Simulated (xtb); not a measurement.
# SCl2O2 (sulfuryl chloride): GFN2-xTB

Aim: energy and gradient of SCl2O2 (sulfuryl chloride). 

Program for the calculation: xtb 6.7.1 later snapshot.

8 further runs of the same task are left out: 8 set aside as unsound or not needed.

## 1. Starting point

SCl2O2 has 5 atoms, charge 0, and is taken as a singlet. SMILES: `O=S(=O)(Cl)Cl`. The shape was relaxed beforehand at GFN2-xTB.

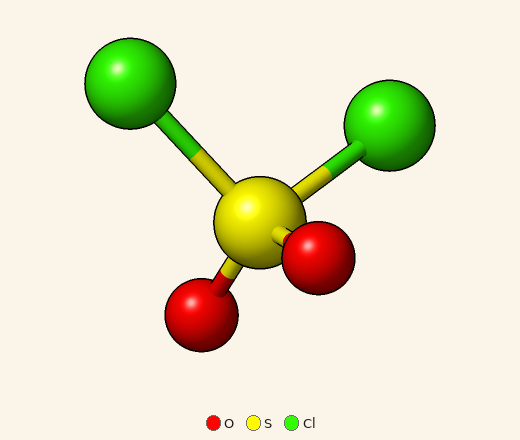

The structure, seen from a chosen angle (oxygen red, sulfur yellow, chlorine green).

## 2. Energy and forces at GFN2-xTB

Contents of start.xyz:

```xyz
5
Cl2O2S
O      0.850712     0.311306    -1.256616
S     -0.066489     0.123026    -0.191831
O     -1.376416     0.661425    -0.260268
Cl    -0.214567    -1.876089     0.179663
Cl     0.806760     0.780332     1.529152
```

Launch:

```sh
$ xtb start.xyz --gfn2 --grad --acc 0.0001 > out.txt 2> xtb.err
```

The program printed:

```text
* xtb version 6.7.1
   ID    Z sym.   atoms
    1    8 O      1, 3
    2   16 S      2
    3   17 Cl     4, 5

           -------------------------------------------------
          |                Calculation Setup                |
           -------------------------------------------------

          program call               : xtb start.xyz --gfn2 --grad --acc 0.0001
          coordinate file            : start.xyz
          omp threads                :                     1

           -------------------------------------------------
          |                 G F N 2 - x T B                 |
           -------------------------------------------------

      * Hamiltonian:
        H0-scaling (s, p, d)           1.850000    2.230000    2.230000
        zeta-weighting                 0.500000
      * Dispersion:
        s8                             2.700000
        a1                             0.520000
        a2                             5.000000
        s9                             5.000000
      * Repulsion:
        kExp                           1.500000    1.000000
        rExp                           1.000000
      * Coulomb:
        alpha                          2.000000
        third order                    shell-resolved
        anisotropic                    true
        a3                             3.000000
        a5                             4.000000
        cn-shift                       1.200000
        cn-exp                         4.000000
        max-rad                        5.000000

          ...................................................
          :                      SETUP                      :
          :.................................................:
          :  # basis functions                  38          :
          :  # atomic orbitals                  35          :
          :  # shells                           13          :
          :  # electrons                        32          :
          :  max. iterations                   250          :
          :  Hamiltonian                  GFN2-xTB          :
          :  restarted?                      false          :
          :  GBSA solvation                  false          :
          :  PC potential                    false          :
          :  electronic temp.          300.0000000     K    :
          :  accuracy                    0.0001000          :
          :  -> integral cutoff          0.6500000E+02      :
          :  -> integral neglect         0.1000000E-11      :
          :  -> SCF convergence          0.1000000E-09 Eh   :
          :  -> wf. convergence          0.1000000E-07 e    :
          :  Broyden damping             0.4000000          :
          :  net charge                          0          :
          :  unpaired electrons                  0          :
          ...................................................

 iter      E             dE          RMSdq      gap      omega  full diag
   1    -20.5217309 -0.205217E+02  0.100E+01    4.62       0.0  T
   2    -20.5334228 -0.116919E-01  0.565E+00    4.51       1.0  T
   3    -20.5369834 -0.356066E-02  0.127E+00    4.48       1.0  T
   4    -20.5377969 -0.813460E-03  0.558E-01    4.45       1.0  T
   5    -20.5379953 -0.198361E-03  0.260E-01    4.47       1.0  T
   6    -20.5380330 -0.377177E-04  0.166E-01    4.46       1.0  T
   7    -20.5380552 -0.222228E-04  0.226E-02    4.46       2.0  T
   8    -20.5380555 -0.322128E-06  0.831E-03    4.46       5.4  T
   9    -20.5380556 -0.524760E-07  0.469E-03    4.46       9.5  T
  10    -20.5380556 -0.217117E-07  0.175E-03    4.46      25.5  T
  11    -20.5380556 -0.221718E-08  0.253E-04    4.46     176.9  T
  12    -20.5380556 -0.415810E-10  0.128E-04    4.46     350.1  T
  13    -20.5380556 -0.592237E-11  0.945E-05    4.46     473.0  T
  14    -20.5380556 -0.584066E-11  0.394E-05    4.46    1135.0  T
  15    -20.5380556 -0.131450E-11  0.174E-05    4.46    2575.4  T
  16    -20.5380556 -0.198952E-12  0.249E-06    4.46   17945.2  T
  17    -20.5380556 -0.319744E-13  0.312E-07    4.46  100000.0  T
  18    -20.5380556  0.426326E-13  0.454E-08    4.46  100000.0  T
  19    -20.5380556 -0.213163E-13  0.689E-08    4.46  100000.0  T

   *** convergence criteria satisfied after 19 iterations ***

         #    Occupation            Energy/Eh            Energy/eV
      -------------------------------------------------------------
         1        2.0000           -1.1057929             -30.0902
       ...           ...                  ...                  ...
        10        2.0000           -0.5228623             -14.2278
        11        2.0000           -0.5169620             -14.0673
        12        2.0000           -0.5045293             -13.7289
        13        2.0000           -0.5005821             -13.6215
        14        2.0000           -0.4911957             -13.3661
        15        2.0000           -0.4893154             -13.3150
        16        2.0000           -0.4873000             -13.2601 (HOMO)
        17                         -0.3234878              -8.8026 (LUMO)
        18                         -0.2048420              -5.5740
        19                         -0.1670624              -4.5460
        20                         -0.1046823              -2.8486
        21                         -0.0482936              -1.3141
       ...                                ...                  ...
        35                          1.2232697              33.2869
      -------------------------------------------------------------
                  HL-Gap            0.1638122 Eh            4.4576 eV
             Fermi-level           -0.4053939 Eh          -11.0313 eV

 SCC (total)                   0 d,  0 h,  0 min,  0.007 sec
 SCC setup                      ...        0 min,  0.000 sec (  0.936%)
 Dispersion                     ...        0 min,  0.000 sec (  0.309%)
 classical contributions        ...        0 min,  0.000 sec (  0.075%)
 integral evaluation            ...        0 min,  0.001 sec ( 12.889%)
 iterations                     ...        0 min,  0.005 sec ( 66.176%)
 molecular gradient             ...        0 min,  0.001 sec ( 18.703%)
 printout                       ...        0 min,  0.000 sec (  0.708%)

         :::::::::::::::::::::::::::::::::::::::::::::::::::::
         ::                     SUMMARY                     ::
         :::::::::::::::::::::::::::::::::::::::::::::::::::::
         :: total energy             -20.481500375070 Eh    ::
         :: gradient norm              0.000008333696 Eh/a0 ::
         :: HOMO-LUMO gap              4.457557328532 eV    ::
         ::.................................................::
         :: SCC energy               -20.538054822930 Eh    ::
         :: -> isotropic ES            0.037930304400 Eh    ::
         :: -> anisotropic ES          0.009871861001 Eh    ::
         :: -> anisotropic XC         -0.001874879780 Eh    ::
         :: -> dispersion             -0.005211050015 Eh    ::
         :: repulsion energy           0.056554447859 Eh    ::
         :: add. restraining           0.000000000000 Eh    ::
         :: total charge              -0.000000000000 e     ::
         :::::::::::::::::::::::::::::::::::::::::::::::::::::

           -------------------------------------------------
          |                Property Printout                |
           -------------------------------------------------

    * Orbital Energies and Occupations

         #    Occupation            Energy/Eh            Energy/eV
      -------------------------------------------------------------
         1        2.0000           -1.1057929             -30.0902
       ...           ...                  ...                  ...
         4        2.0000           -0.7403884             -20.1470
         5        2.0000           -0.6909309             -18.8012
         6        2.0000           -0.6022917             -16.3892
         7        2.0000           -0.6010390             -16.3551
         8        2.0000           -0.5936097             -16.1529
         9        2.0000           -0.5353693             -14.5681
        10        2.0000           -0.5228623             -14.2278
        11        2.0000           -0.5169620             -14.0673
        12        2.0000           -0.5045293             -13.7289
        13        2.0000           -0.5005821             -13.6215
        14        2.0000           -0.4911957             -13.3661
        15        2.0000           -0.4893154             -13.3150
        16        2.0000           -0.4873000             -13.2601 (HOMO)
        17                         -0.3234878              -8.8026 (LUMO)
        18                         -0.2048420              -5.5740
        19                         -0.1670624              -4.5460
        20                         -0.1046823              -2.8486
        21                         -0.0482936              -1.3141
        22                         -0.0482810              -1.3138
        23                         -0.0425652              -1.1583
        24                         -0.0421507              -1.1470
        25                         -0.0421440              -1.1468
        26                         -0.0421117              -1.1459
        27                         -0.0321898              -0.8759
       ...                                ...                  ...
        35                          1.2232697              33.2869
      -------------------------------------------------------------
                  HL-Gap            0.1638122 Eh            4.4576 eV
             Fermi-level           -0.4053939 Eh          -11.0313 eV

     #   Z          covCN         q      C6AA      α(0)
     1   8          0.861    -0.492    23.606     6.514
     2  16          3.505     1.314    98.112    16.671
     3   8          0.861    -0.492    23.606     6.514
     4  17          0.914    -0.165   104.304    15.624
     5  17          0.914    -0.165   104.304    15.624

 Mol. C6AA /au·bohr⁶  :       1592.066738
 Mol. C8AA /au·bohr⁸  :      59606.156340
 Mol. α(0) /au        :         60.948232

Wiberg/Mayer (AO) data.
largest (>0.10) Wiberg bond orders for each atom

 ---------------------------------------------------------------------------
     #   Z sym  total        # sym  WBO       # sym  WBO       # sym  WBO
 ---------------------------------------------------------------------------
     1   8      2.018 --     2      1.652     3      0.130     5      0.118
                             4      0.118
     2  16      4.929 --     3      1.652     1      1.652     4      0.812
                             5      0.812
     3   8      2.018 --     2      1.652     1      0.130     5      0.118
                             4      0.118
     4  17      1.156 --     2      0.812     1      0.118     3      0.118
                             5      0.108
     5  17      1.156 --     2      0.812     1      0.118     3      0.118
                             4      0.108
 ---------------------------------------------------------------------------

Topologies differ in total number of bonds
Writing topology from bond orders to xtbtopo.mol

molecular dipole:
                 x           y           z       tot (Debye)
 q only:        0.139      -0.257       0.401
   full:        0.146      -0.269       0.420       1.322
molecular quadrupole (traceless):
                xx          xy          yy          xz          yz          zz
 q only:       -1.282       0.732       1.254       0.907       0.562       0.028
  q+dip:       -1.525       1.229       1.879       1.023       1.323      -0.354
   full:       -2.098       1.490       2.368       1.439       1.452      -0.270

           -------------------------------------------------
          | TOTAL ENERGY              -20.481500375070 Eh   |
          | GRADIENT NORM               0.000008333696 Eh/α |
          | HOMO-LUMO GAP               4.457557328532 eV   |
           -------------------------------------------------

------------------------------------------------------------------------
------------------------------------------------------------------------
 total:
 * wall-time:     0 d,  0 h,  0 min,  0.015 sec
 *  cpu-time:     0 d,  0 h,  0 min,  0.015 sec
 * ratio c/w:     1.000 speedup
 SCF:
 * wall-time:     0 d,  0 h,  0 min,  0.008 sec
 *  cpu-time:     0 d,  0 h,  0 min,  0.008 sec
 * ratio c/w:     1.000 speedup
```

Standard error:

```text
normal termination of xtb
```

Wall time 0.026 s (1 thread of Arm Neoverse V1, shared host).

## 3. Summary of results

Level: GFN2-xTB.

```
                      quantity          value
                  total energy   -20.48150 Eh
                 dipole moment         1.32 D
                   HOMO energy      -13.26 eV
                   LUMO energy       -8.80 eV
                 HOMO–LUMO gap        4.46 eV
             dispersion energy  -13.68 kJ/mol
      largest force on an atom     0.000 eV/Å
mean polarisability (D4 model)     60.9 bohr³
```

What this shows: Mulliken charges run from -0.49 on O1 to +1.31 on S2.
